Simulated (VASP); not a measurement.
**Potential calculation, with input and output: AlGaAs2 (part 1 of 2)**

AlGaAs2 (interface cell, 16 atoms in the cell), computed with Kohn-Sham DFT of a periodic cell, PBE, VASP PAW PBE potentials, recommended, no spin polarisation (VASP 6.6.1).

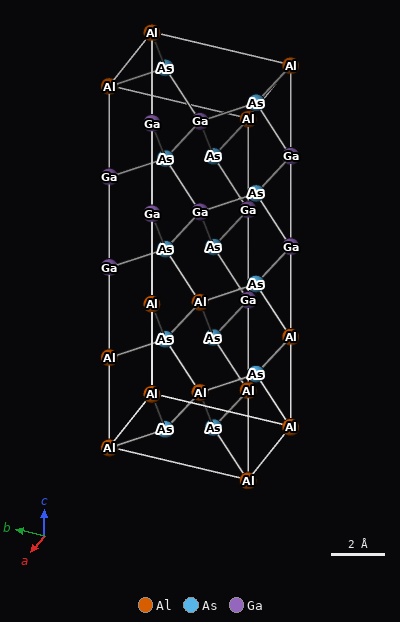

Figure 1. The input geometry (ball-and-stick view of the cell of the calculation, seen at an oblique angle). An atom can appear more than once, as a periodic image.

Key numbers

```json
{"quantity": "outcome", "value": "converged"}
{"quantity": "electrons treated", "value": "104"}
{"quantity": "free energy", "value": "−70.6144 eV"}
{"quantity": "gap on the k-point mesh", "value": "0.82 eV"}
{"quantity": "largest force (length of the vector)", "value": "0.014 eV/Å"}
{"quantity": "hardware", "value": "8 threads of Intel Xeon (Emerald Rapids), 128 GiB of memory available, shared host"}
{"quantity": "wall time", "value": "2.8 min (CPU time 20 min)"}
{"quantity": "peak memory", "value": "0.68 GiB"}
```

INCAR
```
SYSTEM = AlGaAs2
ALGO = Fast ; EDIFF = 1E-7
ENCUT = 520 ; GGA = PE
ISIF = 2 ; ISMEAR = 0
KPAR = 8 ; LASPH = .TRUE.
LCHARG = .TRUE. ; LREAL = .FALSE.
LVHAR = .TRUE. ; LWAVE = .FALSE.
NELM = 100 ; PREC = Accurate
SIGMA = 0.05
```

KPOINTS
```
k-points
0
G
  7 5 2
  0 0 0
```

POSCAR
```
AlGaAs2                                 
1.0
    4.0396952780      0.0000000000      0.0000000000
    0.0000000000      5.7129918500      0.0000000000
    0.0000000000      0.0000000000     16.2849801312
  Al              As              Ga            
     4     8     4
Direct
     0.0000000000000000    0.0003249116318049    0.9969220180521539
     0.5000000000000000    0.5005946885746029    0.1216457306768750
     0.0000000000000000    0.0004266158800802    0.2462952554346599
     0.5000000000000000    0.5003868428762684    0.3709068306963367
     0.0000000000000000    0.2498099624422452    0.1215904597480600
     0.5000000000000000    0.7504925749486981    0.9970612807685358
     0.0000000000000000    0.2504725035568908    0.3707515213973514
     0.5000000000000000    0.7501058598178265    0.2463068517734661
     0.0000000000000000    0.2493162266400502    0.6212794930403844
     0.5000000000000000    0.7485178532015242    0.4958455708893707
     0.0000000000000000    0.2484576860961453    0.8720432911706872
     0.5000000000000000    0.7489563665909820    0.7465083878950922
     0.0000000000000000    0.0005614125574883    0.4960898885813919
     0.5000000000000000    0.5005339212141882    0.6212016438800728
     0.0000000000000000    0.0006622081995807    0.7464851284810610
     0.5000000000000000    0.5003803657716244    0.8717837985145117
```

Run as:
```bash
cat potpaw_PBE.64/Al/POTCAR potpaw_PBE.64/As/POTCAR potpaw_PBE.64/Ga_d/POTCAR > POTCAR
mpirun -np 8 vasp_std > vasp.out
```

OSZICAR
```
N       E                     dE             d eps       ncg     rms          rms(c)
DAV:   1     0.906416695720E+03    0.90642E+03   -0.42242E+04  3068   0.188E+03
DAV:   2     0.910736244968E+02   -0.81534E+03   -0.79303E+03  3390   0.516E+02
DAV:   3    -0.601726755902E+02   -0.15125E+03   -0.14461E+03  3548   0.164E+02
DAV:   4    -0.716805685541E+02   -0.11508E+02   -0.11405E+02  3762   0.457E+01
DAV:   5    -0.720763631572E+02   -0.39579E+00   -0.39370E+00  4098   0.854E+00    0.847E+00
RMM:   6    -0.707751572443E+02    0.13012E+01   -0.23741E+00  4055   0.581E+00    0.493E+00
RMM:   7    -0.706357590051E+02    0.13940E+00   -0.28908E+00  3816   0.392E+00    0.135E+00
RMM:   8    -0.706078911886E+02    0.27868E-01   -0.25251E-01  4034   0.276E+00    0.373E-01
RMM:   9    -0.706123292854E+02   -0.44381E-02   -0.65106E-02  4193   0.113E+00    0.148E-01
RMM:  10    -0.706136950643E+02   -0.13658E-02   -0.12741E-02  5051   0.475E-01    0.118E-01
RMM:  11    -0.706143128646E+02   -0.61780E-03   -0.27122E-03  4088   0.255E-01    0.415E-02
RMM:  12    -0.706143398509E+02   -0.26986E-04   -0.10505E-03  4541   0.162E-01    0.122E-02
RMM:  13    -0.706143757989E+02   -0.35948E-04   -0.35437E-04  5204   0.747E-02    0.150E-02
RMM:  14    -0.706143839190E+02   -0.81201E-05   -0.71517E-05  5137   0.308E-02    0.129E-02
RMM:  15    -0.706143887425E+02   -0.48235E-05   -0.30522E-05  4346   0.202E-02    0.140E-02
RMM:  16    -0.706143891947E+02   -0.45217E-06   -0.13616E-05  4236   0.135E-02    0.105E-02
RMM:  17    -0.706143899961E+02   -0.80145E-06   -0.37072E-06  4489   0.701E-03    0.118E-02
RMM:  18    -0.706143895392E+02    0.45692E-06   -0.14306E-06  3123   0.415E-03    0.809E-03
RMM:  19    -0.706143888497E+02    0.68950E-06   -0.90578E-07  3347   0.417E-03    0.366E-03
RMM:  20    -0.706143884208E+02    0.42888E-06   -0.13008E-06  3446   0.398E-03    0.103E-03
RMM:  21    -0.706143884602E+02   -0.39396E-07   -0.25287E-07  2530   0.251E-03
   1 F= -.70614388E+02 E0= -.70614388E+02  d E =-.929144E-12
```

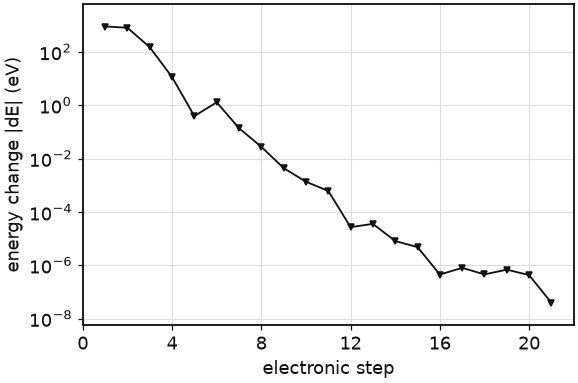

Figure 2. Convergence of the self-consistent field: energy change |dE| against the electronic step. It takes 21 electronic steps. The density is held fixed in the first few steps, and dE rises again when its update begins.

Parts of OUTCAR
```
SYSTEM = AlGaAs2
   EDIFF = 1E-7
   ENCUT = 520
   GGA = PE
   ISIF = 2
   ISMEAR = 0
   LASPH = .TRUE.
   LREAL = .FALSE.
   NELM = 100
   PREC = Accurate

 ion  position               nearest neighbor table
   1  0.000  0.000  0.997-   6 2.47   6 2.47  11 2.48   5 2.48
   2  0.500  0.501  0.122-   5 2.48   5 2.48   8 2.48   6 2.48
   3  0.000  0.000  0.246-   8 2.47   8 2.47   7 2.48   5 2.48
   4  0.500  0.500  0.371-   7 2.47   7 2.47  10 2.48   8 2.48
   5  0.000  0.250  0.122-   2 2.48   2 2.48   1 2.48   3 2.48
   6  0.500  0.750  0.997-   1 2.47   1 2.47   2 2.48  16 2.49
   7  0.000  0.250  0.371-   4 2.47   4 2.47   3 2.48  13 2.49
   8  0.500  0.750  0.246-   3 2.47   3 2.47   4 2.48   2 2.48
   9  0.000  0.249  0.621-  14 2.48  14 2.48  15 2.49  13 2.49
  10  0.500  0.749  0.496-   4 2.48  13 2.48  13 2.48  14 2.48
  11  0.000  0.248  0.872-   1 2.48  16 2.48  16 2.48  15 2.49
  12  0.500  0.749  0.747-  15 2.48  15 2.48  14 2.49  16 2.49
  13  0.000  0.001  0.496-  10 2.48  10 2.48   9 2.49   7 2.49
  14  0.500  0.501  0.621-   9 2.48   9 2.48  10 2.48  12 2.49
  15  0.000  0.001  0.746-  12 2.48  12 2.48   9 2.49  11 2.49
  16  0.500  0.500  0.872-  11 2.48  11 2.48  12 2.49   6 2.49

  LATTYP: Found a simple orthorhombic cell.
 ALAT       =     4.0396952780
 B/A-ratio  =     1.4142135624
 C/A-ratio  =     4.0312397373

  Lattice vectors:

 A1 = (   4.0396952780,   0.0000000000,   0.0000000000)
 A2 = (   0.0000000000,   5.7129918500,   0.0000000000)
 A3 = (   0.0000000000,   0.0000000000,  16.2849801312)

Analysis of symmetry for initial positions (statically):
=====================================================================
 Subroutine PRICEL returns:
 Original cell was already a primitive cell.

 Routine SETGRP: Setting up the symmetry group for a
 simple orthorhombic supercell.

 Subroutine GETGRP returns: Found  2 space group operations
 (whereof  2 operations were pure point group operations)
 out of a pool of  8 trial point group operations.

The static configuration has the point symmetry C_1h.

Analysis of symmetry for dynamics (positions and initial velocities):
=====================================================================
 Subroutine PRICEL returns:
 Original cell was already a primitive cell.

 Routine SETGRP: Setting up the symmetry group for a
 simple orthorhombic supercell.

 Subroutine GETGRP returns: Found  2 space group operations
 (whereof  2 operations were pure point group operations)
 out of a pool of  8 trial point group operations.

The dynamic configuration has the point symmetry C_1h.

 Subroutine INISYM returns: Found  2 space group operations
 (whereof  2 operations are pure point group operations),
 and found     1 'primitive' translations

----------------------------------------------------------------------------------------

                                     Primitive cell

  volume of cell :     375.8369

  direct lattice vectors                    reciprocal lattice vectors
     4.039695278  0.000000000  0.000000000     0.247543424  0.000000000  0.000000000
     0.000000000  5.712991850  0.000000000     0.000000000  0.175039634  0.000000000
     0.000000000  0.000000000 16.284980131     0.000000000  0.000000000  0.061406277

  length of vectors
     4.039695278  5.712991850 16.284980131     0.247543424  0.175039634  0.061406277

  position of ions in fractional coordinates (direct lattice)
     0.000000000  0.000324912  0.996922018
     0.500000000  0.500594689  0.121645731
     0.000000000  0.000426616  0.246295255
     0.500000000  0.500386843  0.370906831
     0.000000000  0.249809962  0.121590460
     0.500000000  0.750492575  0.997061281
     0.000000000  0.250472504  0.370751521
     0.500000000  0.750105860  0.246306852
     0.000000000  0.249316227  0.621279493
     0.500000000  0.748517853  0.495845571
     0.000000000  0.248457686  0.872043291
     0.500000000  0.748956367  0.746508388
     0.000000000  0.000561413  0.496089889
     0.500000000  0.500533921  0.621201644
     0.000000000  0.000662208  0.746485128
     0.500000000  0.500380366  0.871783799

  ion indices of the primitive-cell ions
   primitive index   ion index
                 1           1
                 2           2
                 3           3
                 4           4
                 5           5
                 6           6
                 7           7
                 8           8
                 9           9
                10          10
                11          11
                12          12
                13          13
                14          14
                15          15
                16          16

----------------------------------------------------------------------------------------

 KPOINTS: k-points

Automatic generation of k-mesh.
 Grid dimensions read from file:
 generate k-points for:    7    5    2

 Generating k-lattice:

  Cartesian coordinates                     Fractional coordinates (reciprocal lattice)
     0.035363346  0.000000000  0.000000000     0.142857143  0.000000000  0.000000000
     0.000000000  0.035007927  0.000000000     0.000000000  0.200000000  0.000000000
     0.000000000  0.000000000  0.030703138     0.000000000  0.000000000  0.500000000

  Length of vectors
     0.035363346  0.035007927  0.030703138

  Shift w.r.t. Gamma in fractional coordinates (k-lattice)
     0.000000000  0.000000000  0.000000000

 Subroutine IBZKPT returns following result:
 ===========================================

 Found     24 irreducible k-points:

 Following reciprocal coordinates:
            Coordinates               Weight
  0.000000  0.000000  0.000000      1.000000
  0.142857  0.000000  0.000000      2.000000
  0.285714  0.000000  0.000000      2.000000
  0.428571  0.000000  0.000000      2.000000
  0.000000  0.200000  0.000000      2.000000
  0.142857  0.200000  0.000000      4.000000
  0.285714  0.200000  0.000000      4.000000
  0.428571  0.200000  0.000000      4.000000
  0.000000  0.400000  0.000000      2.000000
  0.142857  0.400000  0.000000      4.000000
  0.285714  0.400000  0.000000      4.000000
  0.428571  0.400000  0.000000      4.000000
  0.000000  0.000000  0.500000      1.000000
  0.142857  0.000000  0.500000      2.000000
  0.285714  0.000000  0.500000      2.000000
  0.428571  0.000000  0.500000      2.000000
  0.000000  0.200000  0.500000      2.000000
  0.142857  0.200000  0.500000      4.000000
  0.285714  0.200000  0.500000      4.000000
  0.428571  0.200000  0.500000      4.000000
  0.000000  0.400000  0.500000      2.000000
  0.142857  0.400000  0.500000      4.000000
  0.285714  0.400000  0.500000      4.000000
  0.428571  0.400000  0.500000      4.000000
   k-points           NKPTS =     24   k-points in BZ     NKDIM =     24   number of bands    NBANDS=     62
   number of dos      NEDOS =    301   number of ions     NIONS =     16
   total plane-waves  NPLWV = 158760
   dimension x,y,z NGX =    30 NGY =   42 NGZ =  126
   dimension x,y,z NGXF=    60 NGYF=   84 NGZF=  252
   ions per type =               4   8   4
   NGX,Y,Z   is equivalent  to a cutoff of  12.35, 12.22, 12.86 a.u.
   NGXF,Y,Z  is equivalent  to a cutoff of  24.69, 24.44, 25.73 a.u.
 SYSTEM =  AlGaAs2
   PREC   = accura    normal or accurate (medium, high low for compatibility)
   ISTART =      0    job   : 0-new  1-cont  2-samecut
   ICHARG =      2    charge: 1-file 2-atom 10-const
   ISPIN  =      1    spin polarized calculation?
   LNONCOLLINEAR =      F non collinear calculations
   LSORBIT =      F    spin-orbit coupling
   LASPH  =      T    aspherical Exc in radial PAW
   ENCUT  =  520.0 eV  38.22 Ry    6.18 a.u.   7.51 10.62 30.28*2*pi/ulx,y,z
   NELM   =    100;   NELMIN=  2; NELMDL= -5     # of ELM steps
   EDIFF  = 0.1E-06   stopping-criterion for ELM
   LREAL  =      F    real-space projection
   EDIFFG = 0.1E-05   stopping-criterion for IOM
   NSW    =      0    number of steps for IOM
   IBRION =     -1    ionic relax: 0-MD 1-quasi-New 2-CG
   NFREE  =      0    steps in history (QN), initial steepest desc. (CG)
   ISIF   =      2    stress and relaxation
   ISYM   =      2    0-nonsym 1-usesym 2-fastsym
   POTIM  = 0.5000    time-step for ionic-motion
   TEBEG  =    0.0;   TEEND  =   0.0 temperature during run
   PSTRESS=    0.0 pullay stress
   NELECT =     104.0000    total number of electrons
   NUPDOWN=      -1.0000    fix difference up-down
   EMIN   =  10.00;   EMAX   =-10.00  energy-range for DOS
   EFERMI =   0.00;   METHOD = LEGACY
   ISMEAR =     0;   SIGMA  =   0.05  broadening in eV -4-tet -1-fermi 0-gaus
   EFERMI_NEDOS =   21; number of points for ismear=-14 and -15
   IALGO  =     68    algorithm
   IMIX   =      4    mixing-type and parameters
     AMIX     =   0.40;   BMIX     =  1.00
     AMIX_MAG =   1.60;   BMIX_MAG =  1.00
  volume/ion in A,a.u.               =      23.49       158.52
  Fermi-wavevector in a.u.,A,eV,Ry     =   1.066808  2.015974 15.484499  1.138079
  Thomas-Fermi vector in A             =   2.202404
   LORBIT       =      0    0 simple, 1 ext, 2 COOP (PROOUT), +10 PAW based schemes
   GGA     = PE    functional components
   LHFCALC =     F    Hartree Fock is set to
   AEXX    =    0.0000 exact exchange contribution
   IVDW    =     0    specifies the selected vdW correction
   LEPSILON=     F    determine dielectric tensor
   LRPA    =     F    only Hartree local field effects (RPA)
 non-spin polarized calculation
 RMM-DIIS sequential band-by-band and
 Gauss-broadening in eV      SIGMA  =   0.05
  energy-cutoff  :      520.00
  volume of cell :      375.84
 maximum number of plane-waves:     10164
 NGX is ok and might be reduce to    30
   NGX = 15   NGY = 21   NGZ = 61

 number of electron     104.0000062 magnetization

 Free energy of the ion-electron system (eV)
  ---------------------------------------------------
  ext. energy  EPLUGINS =         0.00000000
  ---------------------------------------------------
  free energy    TOTEN  =       -70.61438846 eV

  energy without entropy =      -70.61438846  energy(sigma->0) =      -70.61438846

 E-fermi :   3.9308     XC(G=0):  -9.1592     alpha+bet : -9.6419

 val. band max:        3.7052490074   @ k =   0.0000   0.0000   0.5000
 cond. band min:       4.5236218934   @ k =   0.0000   0.0000   0.0000
 fundamental gap:      0.8183728859
 Fermi energy:         3.9308163858

 k-point     1 :       0.0000    0.0000    0.0000
  band No.  band energies     occupation
      1     -11.0308      2.00000
      2     -11.0108      2.00000
      3     -10.9828      2.00000
      4     -10.9717      2.00000
      5     -10.9558      2.00000
      6     -10.9444      2.00000
      7     -10.9399      2.00000
      8     -10.9347      2.00000
      9     -10.9263      2.00000
     10     -10.9218      2.00000
     11     -10.9104      2.00000
     12     -10.9049      2.00000
     13     -10.8996      2.00000
     14     -10.8943      2.00000
     15     -10.8873      2.00000
     16     -10.8853      2.00000
     17     -10.8784      2.00000
     18     -10.8708      2.00000
     19     -10.8698      2.00000
     20     -10.8631      2.00000
     21      -8.5178      2.00000
     22      -8.0761      2.00000
     23      -8.0351      2.00000
     24      -7.0901      2.00000
     25      -7.0829      2.00000
     26      -6.4666      2.00000
     27      -6.4181      2.00000
     28      -6.3302      2.00000
     29      -2.7108      2.00000
     30      -2.3293      2.00000
     31      -1.8919      2.00000
     32      -1.3958      2.00000
     33      -1.2591      2.00000
     34       0.1024      2.00000
     35       0.1039      2.00000
     36       0.5650      2.00000
     37       0.5937      2.00000
     38       0.7957      2.00000
     39       0.8683      2.00000
     40       1.2065      2.00000
     41       1.2878      2.00000
     42       1.6606      2.00000
     43       1.6637      2.00000
     44       2.4085      2.00000
     45       2.4272      2.00000
     46       2.5703      2.00000
     47       2.5784      2.00000
```
